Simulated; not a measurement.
# C$_{3}$H$_{9}$ClGe: nudged elastic band

The run: nudged elastic band of C$_{3}$H$_{9}$ClGe, SMILES C[C](C)(Cl)[GeH3]. Method and program: RKS PBE/def2-SVP.

One setting was made poor on purpose. It belongs to a series of runs on one base structure; here: band between the two ends. Figures and captions count atoms from 1; the log counts them from 0 in places.

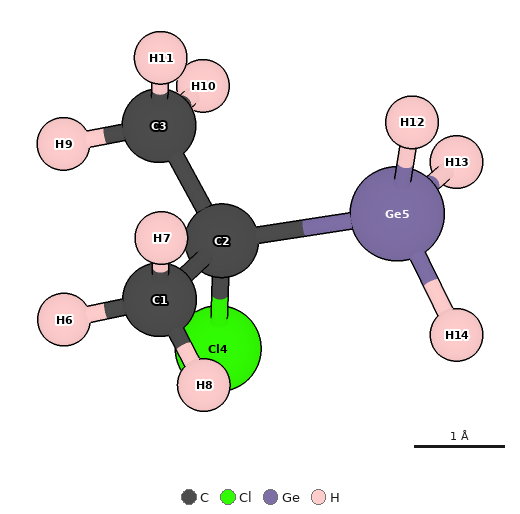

Fig. 1: The starting structure (ball-and-stick view, seen at a tilt; atoms are numbered from 1 in the order of the input). Sticks mark near contacts. Bond lengths as drawn: C–C 1.53 Å, C–Cl 1.85 Å, C–Ge 2.00 Å, C–H 1.11 Å and Ge–H 1.55 to 1.56 Å.

### Summary

```json
{"quantity": "outcome", "value": "converged"}
{"quantity": "highest image above the start", "value": "0.136 eV"}
{"quantity": "highest image above the end", "value": "0.136 eV"}
{"quantity": "hardware", "value": "2 threads of AMD EPYC (Zen 4), 16 GiB of memory available, shared host"}
{"quantity": "wall time", "value": "29 s (CPU time 55 s)"}
{"quantity": "peak memory", "value": "0.21 GiB"}
```

### Remarks

A deliberately poor setting: few images. Whether the highest image is a saddle point, and of what order, was not checked.

### Input
```yaml
crystal:
  periodic: [false, false, false]
  atoms:
    - { symbol: C, position_ang: [-1.470719, 0.321892, 0.370971] }
    - { symbol: C, position_ang: [-0.04179, 0.362498, -0.163377] }
    - { symbol: C, position_ang: [0.964735, 0.828058, 0.885049] }
    - { symbol: Cl, position_ang: [0.004853, 1.56169, -1.568651] }
    - { symbol: Ge, position_ang: [0.494474, -1.384551, -0.982866] }
    - { symbol: H, position_ang: [-1.771583, 1.319546, 0.755317] }
    - { symbol: H, position_ang: [-1.543984, -0.404668, 1.208117] }
    - { symbol: H, position_ang: [-2.194917, 0.023483, -0.412125] }
    - { symbol: H, position_ang: [0.688001, 1.831135, 1.273493] }
    - { symbol: H, position_ang: [1.990362, 0.891306, 0.47177] }
    - { symbol: H, position_ang: [0.97735, 0.119999, 1.740931] }
    - { symbol: H, position_ang: [0.506545, -2.485601, 0.119138] }
    - { symbol: H, position_ang: [1.91313, -1.247516, -1.588698] }
    - { symbol: H, position_ang: [-0.529458, -1.76647, -2.080269] }
basis:
  gaussian: { orbitals: def2-SVP }
hamiltonian:
  xc: pbe
neb:
  order_check: false
  images: 2
  f_tol: 0.05
  max_iterations: 60
  initial_path: idpp
  climbing: false
  final_atoms:
    - { symbol: C, position_ang: [-1.47642935, 0.30650003, 0.36069948] }
    - { symbol: C, position_ang: [-0.05383918, 0.34807768, -0.18970085] }
    - { symbol: C, position_ang: [0.94610421, 0.91912778, 0.8115468] }
    - { symbol: Cl, position_ang: [-0.0530178, 1.44092611, -1.68009067] }
    - { symbol: Ge, position_ang: [0.52725198, -1.43884931, -0.8830674] }
    - { symbol: H, position_ang: [-1.52021372, -0.35733735, 1.25032742] }
    - { symbol: H, position_ang: [-2.19777029, -0.07081354, -0.39027098] }
    - { symbol: H, position_ang: [-1.8040166, 1.32093075, 0.67264056] }
    - { symbol: H, position_ang: [0.64168836, 1.93906576, 1.12897347] }
    - { symbol: H, position_ang: [1.96580166, 0.98330118, 0.38408647] }
    - { symbol: H, position_ang: [0.98713364, 0.27567594, 1.71616619] }
    - { symbol: H, position_ang: [0.56737447, -2.45772243, 0.2949493] }
    - { symbol: H, position_ang: [1.94272454, -1.31144488, -1.49903463] }
    - { symbol: H, position_ang: [-0.48579292, -1.92663673, -1.94842518] }
```

Run as:
```bash
dft run input.yaml --threads 2 --pin off --max-ram 3072MiB --backend cpu --events-out ev --progress --plain --runs-dir out
```

### Log
```
Engine: dft, x86_64-unknown-linux-gnu
Functional definition: PBE
  parameter kappa = 0.804
  parameter beta = 0.06672455060314922
  exchange = pbe_x(kappa = kappa, mu = beta*pi^2/3)
  correlation = pbe_c(beta = beta)
1542 factors; their error is unknown
mean field evaluation 1: about -72255.8984 eV, gradient 6.7e1 eV
mean field evaluation 2: about -72233.1440 eV, gradient 1.1e2 eV
mean field evaluation 4: about -72266.7256 eV, gradient 8.9e0 eV
mean field evaluation 8: about -72266.9078 eV, gradient 3.1e-1 eV
mean field evaluation 16: about -72266.8274 eV, gradient 5.5e-4 eV
mean field -72266.82735483 eV, -2655.7569210751 hartree, gradient 3.6e-5 eV, S^2 0.000000; 0 other end points of the search recorded, 0 dependent functions left out
the calculation of the forces begins
reference -72266.82739335 eV, -2655.7569224906 hartree; 38, 38 occupied and 99, 99 virtual orbitals, 1542 factors
1542 factors; their error is unknown
mean field evaluation 32: about -72266.8274 eV, gradient 4.2e-3 eV
mean field -72266.82738331 eV, -2655.7569221218 hartree, gradient 3.8e-5 eV, S^2 0.000000; 0 other end points of the search recorded, 0 dependent functions left out
the calculation of the forces begins
reference -72266.82742180 eV, -2655.7569235363 hartree; 38, 38 occupied and 99, 99 virtual orbitals, 1542 factors
NEB end point (image 0): max|allowed force component| = 1.215e-2 eV/Å (the criterion of neb.relax_end_points is 1.000e-2)
NEB end point (image 3): max|allowed force component| = 6.208e-3 eV/Å (the criterion of neb.relax_end_points is 1.000e-2)
1542 factors; their error is unknown
mean field -72266.65011016 eV, -2655.7504074536 hartree, gradient 5.0e-5 eV, S^2 0.000000; 0 other end points of the search recorded, 0 dependent functions left out
the calculation of the forces begins
reference -72266.65014887 eV, -2655.7504088761 hartree; 38, 38 occupied and 99, 99 virtual orbitals, 1542 factors
1542 factors; their error is unknown
mean field evaluation 64: about -72266.7257 eV, gradient 3.2e-1 eV
mean field -72266.64617216 eV, -2655.7502627348 hartree, gradient 5.1e-5 eV, S^2 0.000000; 0 other end points of the search recorded, 0 dependent functions left out
the calculation of the forces begins
reference -72266.64621107 eV, -2655.7502641648 hartree; 38, 38 occupied and 99, 99 virtual orbitals, 1542 factors
NEB iter   1: max|band force component| = 8.129e-1 eV/Å  barrier→ = 0.1812 eV  barrier← = 0.1812 eV  Δτ_max = 0.0891 Å  (114 SCF iters)
these checks for a lower state are left out or cut short: starts, cluster_reference, orbital_swaps, neighbouring_geometries, increment
1542 factors; their error is unknown
mean field -72266.68578320 eV, -2655.7517184138 hartree, gradient 2.1e-5 eV, S^2 0.000000; 0 other end points of the search recorded, 0 dependent functions left out
the calculation of the forces begins
reference -72266.68582175 eV, -2655.7517198302 hartree; 38, 38 occupied and 99, 99 virtual orbitals, 1542 factors
these checks for a lower state are left out or cut short: starts, cluster_reference, orbital_swaps, neighbouring_geometries, increment
1542 factors; their error is unknown
mean field -72266.68526568 eV, -2655.7516993951 hartree, gradient 2.1e-5 eV, S^2 0.000000; 0 other end points of the search recorded, 0 dependent functions left out
the calculation of the forces begins
reference -72266.68530446 eV, -2655.7517008204 hartree; 38, 38 occupied and 99, 99 virtual orbitals, 1542 factors
NEB iter   2: max|band force component| = 4.424e-1 eV/Å  barrier→ = 0.1421 eV  barrier← = 0.1421 eV  Δτ_max = 0.0284 Å  (59 SCF iters)
these checks for a lower state are left out or cut short: starts, cluster_reference, orbital_swaps, neighbouring_geometries, increment
1542 factors; their error is unknown
mean field evaluation 96: about -72266.6913 eV, gradient 2.1e-5 eV
mean field -72266.69133048 eV, -2655.7519222726 hartree, gradient 2.1e-5 eV, S^2 0.000000; 0 other end points of the search recorded, 0 dependent functions left out
the calculation of the forces begins
reference -72266.69136900 eV, -2655.7519236881 hartree; 38, 38 occupied and 99, 99 virtual orbitals, 1542 factors
these checks for a lower state are left out or cut short: starts, cluster_reference, orbital_swaps, neighbouring_geometries, increment
1542 factors; their error is unknown
mean field -72266.69054703 eV, -2655.7518934812 hartree, gradient 2.1e-5 eV, S^2 0.000000; 0 other end points of the search recorded, 0 dependent functions left out
the calculation of the forces begins
reference -72266.69058584 eV, -2655.7518949076 hartree; 38, 38 occupied and 99, 99 virtual orbitals, 1542 factors
NEB iter   3: max|band force component| = 1.127e-1 eV/Å  barrier→ = 0.1368 eV  barrier← = 0.1368 eV  Δτ_max = 0.0102 Å  (60 SCF iters)
these checks for a lower state are left out or cut short: starts, cluster_reference, orbital_swaps, neighbouring_geometries, increment
1542 factors; their error is unknown
mean field -72266.69249159 eV, -2655.7519649423 hartree, gradient 2.2e-5 eV, S^2 0.000000; 0 other end points of the search recorded, 0 dependent functions left out
the calculation of the forces begins
reference -72266.69253011 eV, -2655.7519663581 hartree; 38, 38 occupied and 99, 99 virtual orbitals, 1542 factors
these checks for a lower state are left out or cut short: starts, cluster_reference, orbital_swaps, neighbouring_geometries, increment
1542 factors; their error is unknown
mean field -72266.69125103 eV, -2655.7519193528 hartree, gradient 2.1e-5 eV, S^2 0.000000; 0 other end points of the search recorded, 0 dependent functions left out
the calculation of the forces begins
reference -72266.69128986 eV, -2655.7519207797 hartree; 38, 38 occupied and 99, 99 virtual orbitals, 1542 factors
NEB iter   4: max|band force component| = 6.338e-2 eV/Å  barrier→ = 0.1361 eV  barrier← = 0.1361 eV  Δτ_max = 0.0048 Å  (62 SCF iters)
these checks for a lower state are left out or cut short: starts, cluster_reference, orbital_swaps, neighbouring_geometries, increment
1542 factors; their error is unknown
mean field -72266.69269576 eV, -2655.7519724455 hartree, gradient 2.0e-5 eV, S^2 0.000000; 0 other end points of the search recorded, 0 dependent functions left out
the calculation of the forces begins
reference -72266.69273427 eV, -2655.7519738608 hartree; 38, 38 occupied and 99, 99 virtual orbitals, 1542 factors
these checks for a lower state are left out or cut short: starts, cluster_reference, orbital_swaps, neighbouring_geometries, increment
1542 factors; their error is unknown
mean field evaluation 128: about -72266.6914 eV, gradient 4.5e-4 eV
mean field -72266.69144235 eV, -2655.7519263835 hartree, gradient 8.0e-6 eV, S^2 0.000000; 0 other end points of the search recorded, 0 dependent functions left out
the calculation of the forces begins
reference -72266.69148118 eV, -2655.7519278104 hartree; 38, 38 occupied and 99, 99 virtual orbitals, 1542 factors
1542 factors; their error is unknown
mean field -72266.69269576 eV, -2655.7519724455 hartree, gradient 2.0e-5 eV, S^2 0.000000; 1 other end points of the search recorded, 0 dependent functions left out
the calculation of the forces begins
reference -72266.69273427 eV, -2655.7519738608 hartree; 38, 38 occupied and 99, 99 virtual orbitals, 1542 factors
1542 factors; their error is unknown
mean field evaluation 160: about -72266.7729 eV, gradient 3.1e-1 eV
mean field -72266.69144235 eV, -2655.7519263835 hartree, gradient 8.5e-6 eV, S^2 0.000000; 1 other end points of the search recorded, 0 dependent functions left out
the calculation of the forces begins
reference -72266.69148118 eV, -2655.7519278104 hartree; 38, 38 occupied and 99, 99 virtual orbitals, 1542 factors
NEB iter   5: max|band force component| = 1.679e-2 eV/Å  barrier→ = 0.1359 eV  barrier← = 0.1359 eV  Δτ_max = 0.0000 Å  (106 SCF iters)
```

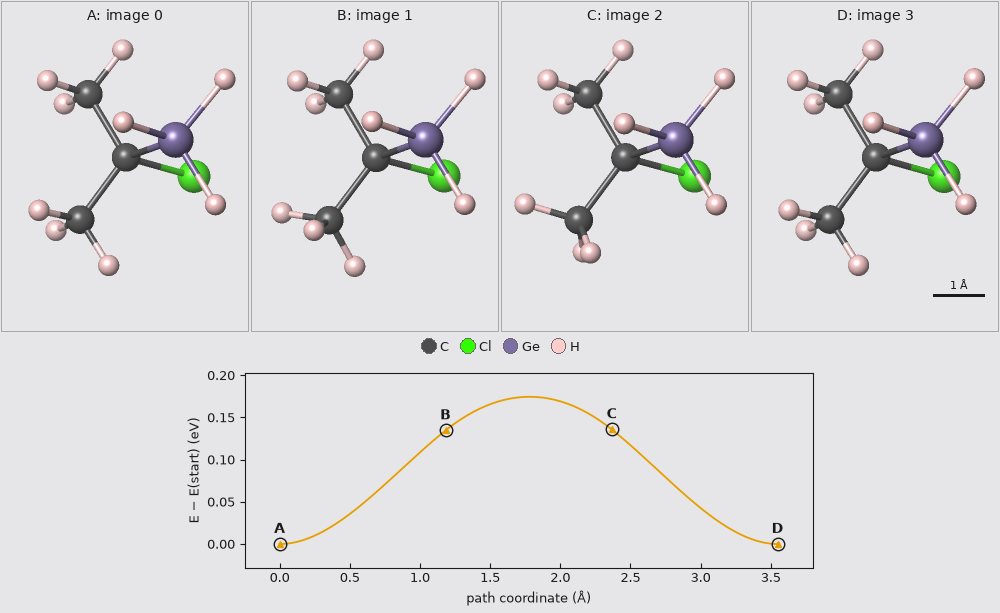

Fig. 2: Images of the last band (counted from 0; ball-and-stick, seen at a tilt) above the energy along the path; the line is a cubic interpolation that uses the forces. The highest image is number 2, 0.136 eV above the start and 0.136 eV above the end; start and end have the same energy. The path is 3.55 Å long. The band converged in 5 iterations.

```
Total energy: -72266.69148118 eV, -2655.7519278104 hartree
Atom 0 at    -1.506827     0.275389     0.308033 Å, force     0.005167    -0.001548    -0.001547 eV/Å
Atom 1 at    -0.067993     0.301657    -0.240782 Å, force    -0.003626     0.003974    -0.007887 eV/Å
Atom 2 at     0.886171     1.101139     0.643320 Å, force    -0.003578     0.007785    -0.005896 eV/Å
Atom 3 at    -0.085601     1.097039    -1.914811 Å, force    -0.002404    -0.022105    -0.001936 eV/Å
Atom 4 at     0.629237    -1.535493    -0.623324 Å, force     0.003611    -0.006516     0.009209 eV/Å
Atom 5 at    -1.507736     0.479373     1.397611 Å, force     0.019359    -0.070067     0.037505 eV/Å
Atom 6 at    -2.016320    -0.695287     0.147965 Å, force    -0.035718    -0.002684    -0.074711 eV/Å
Atom 7 at    -2.123658     1.054904    -0.178855 Å, force     0.013037     0.067816     0.040363 eV/Å
Atom 8 at     0.518406     2.139030     0.787607 Å, force    -0.006576     0.008087    -0.009748 eV/Å
Atom 9 at     1.904055     1.152947     0.210151 Å, force    -0.000862     0.011464    -0.011811 eV/Å
Atom 10 at     0.958971     0.621267     1.642897 Å, force     0.002002     0.012107    -0.006836 eV/Å
Atom 11 at     0.695922    -2.356800     0.698821 Å, force     0.000328     0.001014     0.011055 eV/Å
Atom 12 at     2.046285    -1.433660    -1.241436 Å, force     0.004625    -0.004527     0.012127 eV/Å
Atom 13 at    -0.343913    -2.230704    -1.608397 Å, force     0.004635    -0.004800     0.010112 eV/Å
Dipole moment:    -0.050790    -0.027399     0.355763 e Å
this run last wrote the band of iteration 5 to [file]
```

### The last band as extended XYZ (Å, eV, eV/Å)
```
14
Properties=species:S:1:pos:R:3:forces:R:3 image=0 energy=-72266.82736
C    -1.4707    0.3219    0.3710    0.0001   0.0069   0.0025
C    -0.0418    0.3625   -0.1634    0.0015  -0.0122  -0.0012
C     0.9647    0.8281    0.8850   -0.0042   0.0043   0.0001
Cl    0.0049    1.5617   -1.5687   -0.0001   0.0011   0.0014
Ge    0.4945   -1.3846   -0.9829   -0.0018   0.0101   0.0017
H    -1.7716    1.3195    0.7553   -0.0029   0.0011   0.0010
H    -1.5440   -0.4047    1.2081    0.0037  -0.0014  -0.0013
H    -2.1949    0.0235   -0.4121    0.0008   0.0009   0.0007
H     0.6880    1.8311    1.2735    0.0009   0.0008   0.0003
H     1.9904    0.8913    0.4718    0.0002   0.0019   0.0000
H     0.9774    0.1200    1.7409   -0.0010  -0.0014  -0.0017
H     0.5065   -2.4856    0.1191    0.0000  -0.0044  -0.0007
H     1.9131   -1.2475   -1.5887    0.0035  -0.0040  -0.0001
H    -0.5295   -1.7665   -2.0803   -0.0007  -0.0039  -0.0027
14
Properties=species:S:1:pos:R:3:forces:R:3 image=1 energy=-72266.69270
C    -1.4945    0.2982    0.3410   -0.0031  -0.0053   0.0000
C    -0.0581    0.3423   -0.2125   -0.0007   0.0188  -0.0161
C     0.9330    0.9641    0.7685    0.0007  -0.0129   0.0105
Cl   -0.0329    1.3816   -1.7453    0.0064   0.0129   0.0208
Ge    0.5605   -1.4636   -0.8151    0.0000   0.0013  -0.0072
H    -1.6182    1.0015    1.1897   -0.0153   0.0738  -0.0295
H    -1.7669   -0.7133    0.7070    0.0321  -0.0066   0.0752
H    -2.2280    0.5751   -0.4377   -0.0155  -0.0670  -0.0430
H     0.6241    2.0013    1.0191    0.0055  -0.0069   0.0101
H     1.9587    1.0028    0.3524    0.0061  -0.0099   0.0083
H     0.9586    0.3764    1.7107   -0.0024  -0.0123   0.0023
H     0.6153   -2.4012    0.4295   -0.0047   0.0043  -0.0112
H     1.9757   -1.3495   -1.4346   -0.0032   0.0025  -0.0110
H    -0.4404   -2.0449   -1.8439   -0.0060   0.0074  -0.0093
14
Properties=species:S:1:pos:R:3:forces:R:3 image=2 energy=-72266.69144
C    -1.5068    0.2754    0.3080    0.0052  -0.0015  -0.0015
C    -0.0680    0.3017   -0.2408   -0.0036   0.0040  -0.0079
C     0.8862    1.1011    0.6433   -0.0036   0.0078  -0.0059
Cl   -0.0856    1.0970   -1.9148   -0.0024  -0.0221  -0.0019
Ge    0.6292   -1.5355   -0.6233    0.0036  -0.0065   0.0092
H    -1.5077    0.4794    1.3976    0.0194  -0.0701   0.0375
H    -2.0163   -0.6953    0.1480   -0.0357  -0.0027  -0.0747
H    -2.1237    1.0549   -0.1789    0.0130   0.0678   0.0404
H     0.5184    2.1390    0.7876   -0.0066   0.0081  -0.0097
H     1.9041    1.1529    0.2102   -0.0009   0.0115  -0.0118
H     0.9590    0.6213    1.6429    0.0020   0.0121  -0.0068
H     0.6959   -2.3568    0.6988    0.0003   0.0010   0.0111
H     2.0463   -1.4337   -1.2414    0.0046  -0.0045   0.0121
H    -0.3439   -2.2307   -1.6084    0.0046  -0.0048   0.0101
14
Properties=species:S:1:pos:R:3:forces:R:3 image=3 energy=-72266.82738
C    -1.4967    0.2692    0.3020   -0.0024   0.0028   0.0010
C    -0.0692    0.3161   -0.2351    0.0029  -0.0054  -0.0062
C     0.8816    1.0691    0.6909   -0.0005   0.0036   0.0008
Cl   -0.1015    1.2005   -1.8576   -0.0002   0.0003   0.0010
Ge    0.6183   -1.5120   -0.6788   -0.0005   0.0011   0.0012
H    -1.5200   -0.2724    1.2716   -0.0012  -0.0007  -0.0004
H    -2.1840   -0.2435   -0.3990   -0.0012  -0.0003   0.0003
H    -1.8834    1.2963    0.4730   -0.0002  -0.0008   0.0007
H     0.5177    2.1037    0.8668    0.0000  -0.0007   0.0004
H     1.9035    1.1324    0.2687    0.0017   0.0001   0.0011
H     0.9416    0.5543    1.6735    0.0015   0.0008  -0.0002
H     0.6929   -2.3621    0.6247    0.0003  -0.0015   0.0002
H     2.0352   -1.3892   -1.2924   -0.0006   0.0002   0.0001
H    -0.3489   -2.1917   -1.6796    0.0003   0.0004  -0.0001
```
